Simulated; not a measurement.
# CH₅BSi₂: what the fields show

```xyz
9

B    -0.0550    0.8585   -0.3987
Si   -0.1405    2.5222   -1.1791
C    -0.0033   -0.3560    0.1688
Si    0.0973   -1.9966    0.9347
H    -0.2794    3.7963   -0.4367
H    -0.0826    2.7740   -2.6376
H    -0.5264   -3.0411    0.0776
H     1.5404   -2.3234    1.1084
H    -0.5607   -2.0344    2.2688
```

Geometry: PBE0-D4/def2-TZVP.

The calculation used an electronic-structure code, RKS PBE0-D4/def2-TZVPP.

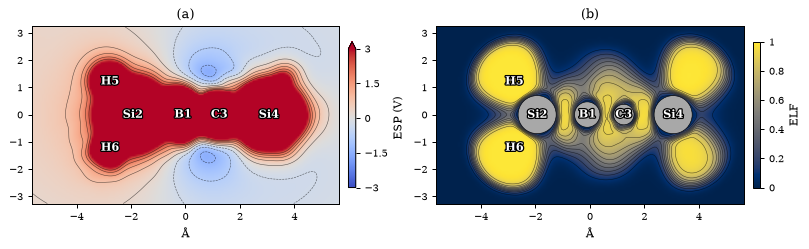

Figure 1. (a) molecular electrostatic potential; (b) electron localisation function on the plane of atoms B1, Si2 and H5. Grey discs cover the atomic cores in the ELF map.

What do the fields say about this system?

Answer.
- The section cuts through B, Si, C and H sites.
- C–B (1.34 Å): the ELF peaks at about 0.90 between the atoms: a covalent bond.
- C–Si (1.81 Å): the ELF peaks at about 0.95 between the atoms (a covalent bond).
- Si–B (1.84 Å): the ELF peaks at about 0.95 between the atoms (localised, covalent bonding).
- Si–H (1.48 Å): the ELF climbs to about 1 towards the hydrogen, as it does in any bond to H.
- In this plane, outside the dense part of the molecule, the potential is most negative (−1.5 V) near C3.

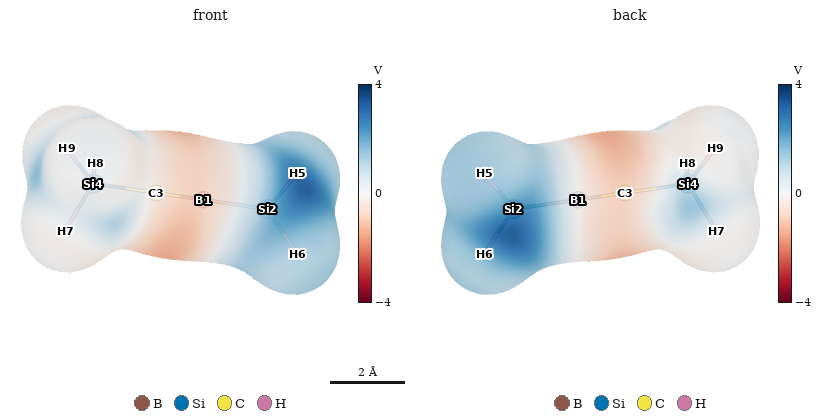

Figure 2. The electrostatic potential painted on the density surface at 0.004 e/bohr³, seen from the front and from behind; the colour scale runs from red (negative) to blue (positive).

Describe the electrostatic potential map.

Answer. The most negative region (about −1.4 V, or −32 kcal/mol for a unit charge) lies over C3, the most positive (about +3.3 V, or +76 kcal/mol for a unit charge) over Si2.

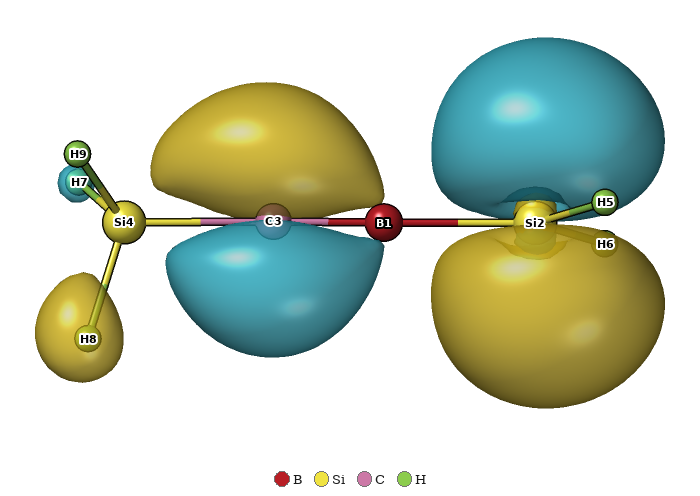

Figure 3. The LUMO at ±0.08 Å⁻³ᐟ² (yellow and cyan are the two phases), seen from one side.

Describe this orbital and give its energy.

Answer. Its weight (Hirshfeld) is mainly on Si2 (about 50 %), C3 (about 25 %) and B1 (about 10 %). Its energy is −3.75 eV.

The PBE0-D4/def2-TZVPP run behind this (9 atoms in its input) took 3 s on 2 threads of Arm Neoverse V2. The command was `dft run in.yaml --threads 2 --pin off --events-out ev --progress --plain --max-ram 4352MiB`. The host was shared, so the time is rough. The program was a development build.
